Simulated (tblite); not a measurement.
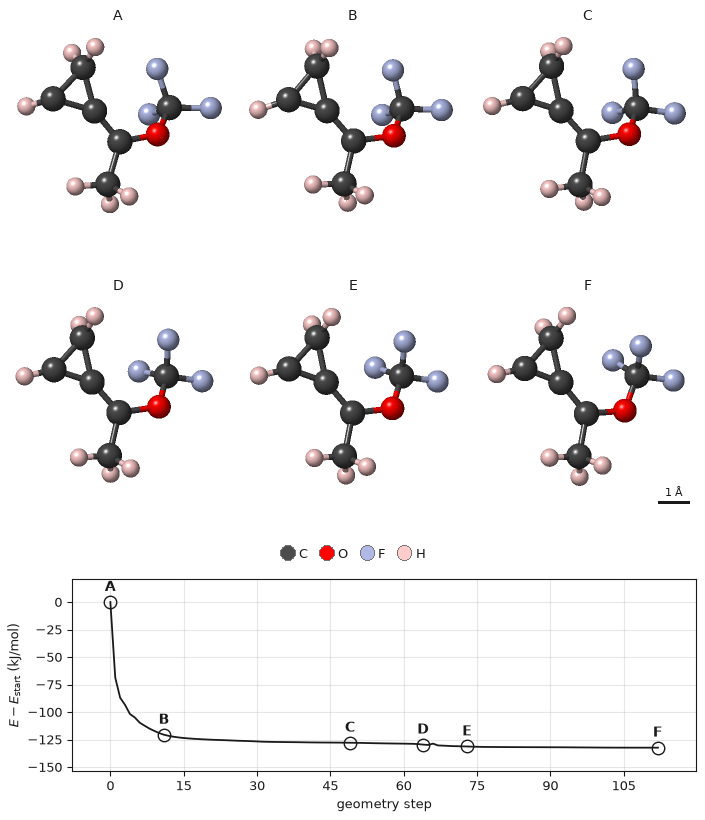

Frames of a relaxation of C₆H₆F₃O (multiplicity 2), marked on the history of the run. The picture is a ball-and-stick view, seen at a tilt.

Theory: GFN2-xTB geometry optimisation, gas phase in tblite. 

### What happens along the run?

The largest move after the best rigid fit is that of an F atom, 0.94 Å. Largest moves by element: F 0.94 Å, H 0.84 Å, C 0.41 Å, O 0.36 Å. Among the contacts that change: C–C 1.507 → 1.359 Å, C–O 1.390 → 1.313 Å, C–F 1.394 → 1.332 Å, C–O 1.362 → 1.419 Å. Bond angles that change, for instance: C–C–H 119.2° → 149.6°, C–C–H 119.5° → 146.7°, C–O–C 128.9° → 120.1°. Groups turn about C–O by about 40°. The energy falls by 132.3 kJ/mol in 112 geometry steps. From step 0 to 11: an H atom moves most (0.33 Å), energy −120.7 kJ/mol. From step 11 to 49: an H atom moves most (0.28 Å), energy −7.22 kJ/mol. From step 49 to 64: an F atom moves most (0.43 Å), energy −1.69 kJ/mol. From step 64 to 73: an F atom moves most (0.13 Å), energy −1.70 kJ/mol. From step 73 to 112: F atoms move most (0.27 Å), energy −1.09 kJ/mol.

```csv
step,"E − E(0), kJ/mol"
0,0.00
1,-68.65
2,-86.94
3,-93.45
4,-101.74
5,-104.90
6,-109.64
7,-112.36
8,-115.01
9,-117.13
10,-119.10
15,-123.57
21,-125.18
26,-126.04
31,-126.87
37,-127.31
42,-127.61
48,-127.81
53,-128.18
58,-128.57
64,-129.56
69,-130.70
74,-131.43
80,-131.78
85,-131.89
91,-131.97
96,-132.11
101,-132.26
107,-132.33
112,-132.34
```

The GFN2-xTB geometry optimisation behind this (16 atoms in its input) needed 0.5 s of wall time on one thread of AMD EPYC 9B45, with a peak memory of 0.18 GiB. The host was shared, so the time is rough.
